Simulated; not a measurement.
# Al(111) / 6.0 Å vacuum / Au(111) under bias, part 2 of 2

Aim: the current through Al(111) / 6.0 Å vacuum / Au(111) against voltage, with the density solved under bias.

unnamed code; plane-wave DFT, PBEsol, PAW files; density and current solved under bias between two reservoirs (Landauer), atoms on ideal sites; PAW set soft_1.

So far: Starting point; The bias sweep.

**2. The bias sweep (continued)**

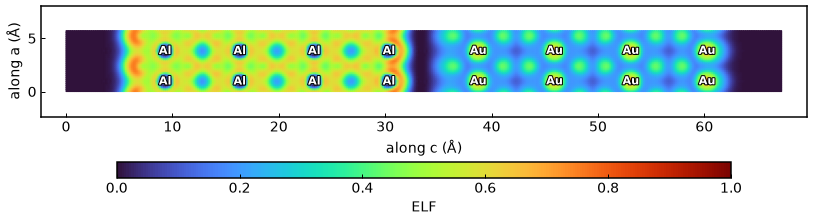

ELF in the ca plane at fractional y = 0.667, with atoms of Al and Au within 0.2 Å of it. It is the smooth field of the valence electrons, not physical close to the nuclei.

The biased cycles converged, and the potential of a lead differs from one period to the next by at most 51 meV, more than the few hundredths of an eV wanted.

By hand: at 1 V the transmission averages 0.00490 per spin between −V/2 and V/2, so I ≈ G0 T V = 7.748×10⁻⁵ S × 0.00490 × 1 V = 3.8e-7 A, against 3.8e-7 A from the program's sum.

**3. Slope of the curve**

This step: plane-wave DFT, PBEsol, PAW files; density and current solved under bias between two reservoirs (Landauer), differences of the sweep; PAW set soft_1.

Table of dI/dV by differences by bias:

| bias (V) | dI/dV by differences (G0 a cell) |
| --- | --- |
| -0.750 | 0.00667 |
| -0.250 | 0.00588 |
| 0.250 | 0.00543 |
| 0.750 | 0.00438 |

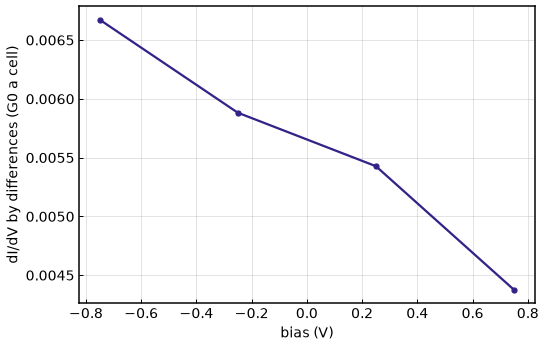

dI/dV by differences, plotted against bias.

Rectification, by row:

| \|V\| (V) | I(+V) / \|I(-V)\| |
| --- | --- |
| 0.5 | 0.9227 |
| 1 | 0.7808 |

**4. The same junction, with changed settings**

A repeat with a deliberate mistake in the input, to see how the program answers it.

This step: plane-wave DFT, PBE-sol, PAW files; density and current solved under bias between two reservoirs (Landauer), atoms on ideal sites; changed: hamiltonian.xc = "PBE-sol".

File input.yaml:

```yaml
crystal:
  lattice:
    - [2.862347037, 0.0, 0.0]
    - [-1.4311735185, 2.4788652485, 0.0]
    - [0.0, 0.0, 67.2703293016]
  atoms:
    - { symbol: Al, position: [0.0, 0.0, 0.1040577632] }
    - { symbol: Al, position: [0.3333333333, 0.6666666667, 0.1387996263] }
    - { symbol: Al, position: [0.6666666667, 0.3333333333, 0.1735414894] }
    - { symbol: Al, position: [0.0, 0.0, 0.2082833525] }
    - { symbol: Al, position: [0.3333333333, 0.6666666667, 0.2430252155] }
    - { symbol: Al, position: [0.6666666667, 0.3333333333, 0.2777670786] }
    - { symbol: Al, position: [0.0, 0.0, 0.3125089417] }
    - { symbol: Al, position: [0.3333333333, 0.6666666667, 0.3472508047] }
    - { symbol: Al, position: [0.6666666667, 0.3333333333, 0.3819926678] }
    - { symbol: Al, position: [0.0, 0.0, 0.4167345309] }
    - { symbol: Al, position: [0.3333333333, 0.6666666667, 0.4514763939] }
    - { symbol: Au, position: [0.0, 0.0, 0.5406687624] }
    - { symbol: Au, position: [0.3333333333, 0.6666666667, 0.5761961099] }
    - { symbol: Au, position: [0.6666666667, 0.3333333333, 0.6117234573] }
    - { symbol: Au, position: [0.0, 0.0, 0.6472508047] }
    - { symbol: Au, position: [0.3333333333, 0.6666666667, 0.6827781522] }
    - { symbol: Au, position: [0.6666666667, 0.3333333333, 0.7183054996] }
    - { symbol: Au, position: [0.0, 0.0, 0.753832847] }
    - { symbol: Au, position: [0.3333333333, 0.6666666667, 0.7893601945] }
    - { symbol: Au, position: [0.6666666667, 0.3333333333, 0.8248875419] }
    - { symbol: Au, position: [0.0, 0.0, 0.8604148893] }
    - { symbol: Au, position: [0.3333333333, 0.6666666667, 0.8959422368] }
kpoints:
  mp_grid: { grid: [8, 8, 1] }
hamiltonian:
  xc: PBE-sol
  pseudopotentials: { kind: paw, paw: { folder: soft_1 }, xc_functional: pbe }
scf:
  occupations: { method: fermi_dirac, width: 0.1 }
  max_iter: 80
output:
  current_voltage:
    leads: [[4, 5], [15, 16]]
    bias: [0.5, -0.5, 1.0, -1.0]
    kmesh: [22, 22]
    de: 0.036
    electrode_ends: [10, 11]
  write_potential: true
  write_density: true
  volumetric_format: npy
```

On the command line:

```sh
dft run input.yaml --threads 4 --pin off --max-ram 15360MiB --backend cpu --events-out ev --progress --plain --runs-dir out
```

Numbers of over 12 decimals in the logs are rounded to 6 here.

Output:

```text
Error: YAML parse error: error: line 32 column 7: hamiltonian.xc: unknown variant `PBE-sol`, expected one of `lda`, `lda-pw`, `pw92`, `pbe`, `pbesol`, `rpbe`, `revpbe`, `blyp`, `pbe0`, `revpbe0`, `b3lyp`, `b3lyp5`, `hse06`, `wpbeh`, `hiss`, `lc_wpbe`, `cam_b3lyp`, `hf`, `r2scan`, `r2scanh`, `r2scan0`, `r2scan50`
  --> <input>:32:7
   |
30 |   mp_grid: { grid: [8, 8, 1] }
31 | hamiltonian:
32 |   xc: PBE-sol
   |       ^ hamiltonian.xc: unknown variant `PBE-sol`, expected one of `lda`, `lda-pw`, `pw92`, `pbe`, `pbesol`, `rpbe`, `revpbe`, `blyp`, `pbe0`, `revpbe0`, `b3lyp`, `b3lyp5`, `hse06`, `wpbeh`, `hiss`, `lc_wpbe`, `cam_b3lyp`, `hf`, `r2scan`, `r2scanh`, `r2scan0`, `r2scan50`
33 |   pseudopotentials: { kind: paw, paw: { folder: soft_1 }, xc_functiona…
34 | scf:
   |
```

Wall time 0.03 s (4 threads of Arm Neoverse V1, shared host); peak memory 0.025 GiB.

The program refused the input before any cycle.

The program's message: “Error: YAML parse error: error: line 32 column 7: hamiltonian.xc: unknown variant `PBE-sol`, expected one of `lda`, `lda-pw`, `pw92`, `pbe`, `pbesol`, `rpbe`, `revpbe`, `blyp`, `pbe0`, `revpbe0`, `b3l …”

The change that led to it: hamiltonian.xc = "PBE-sol".

**5. Outcome**

- conductance at 0 V: 5.8e12 S/m²
- current density at -1 V: -6.86e12 A/m²
- current density at -0.5 V: -3.21e12 A/m²
- current density at 0.5 V: 2.96e12 A/m²
- current density at 1 V: 5.35e12 A/m²
- voltage drop at 1 V: 0.990 V

What this shows: The junction passes 5.4e12 A/m² at 1 V and has a conductance of 5.8e12 S/m² at 0 V. With 0.0053 G0 per surface cell the junction is in the tunnelling regime. 99.0 % of the bias falls between the cuts in the two leads at 1 V, the rest at the reservoirs. From 0.5 to 1 V in size, I/V changes by a factor of 0.90 on the positive branch (near linear) and 1.1 on the negative one (near linear). At ±1 V the current is 1.3 times larger when the upper lead has the higher Fermi level, and the half mesh gives the same sense (1.4). The leads' potential fails to repeat by up to 51 meV, more than the few hundredths of an eV wanted. On every other k-point the current differs by up to 13 % (at 0.5 V), so the mesh isn't converged. Spin-orbit coupling is left out, which matters for Au. Au(111) is compressed by 0.74 % in plane to fit Al(111), at its own atomic volume.

[Logs are printed without paths, hosts, clocks, repeated set-up lines and the standing remarks that a program may print on its own settings, such as how far it seeks lower states.]

[Hosts, paths, dates, database ids (printed as entryN), source tags and the programs' standing remarks are cut or masked in the printed files.]
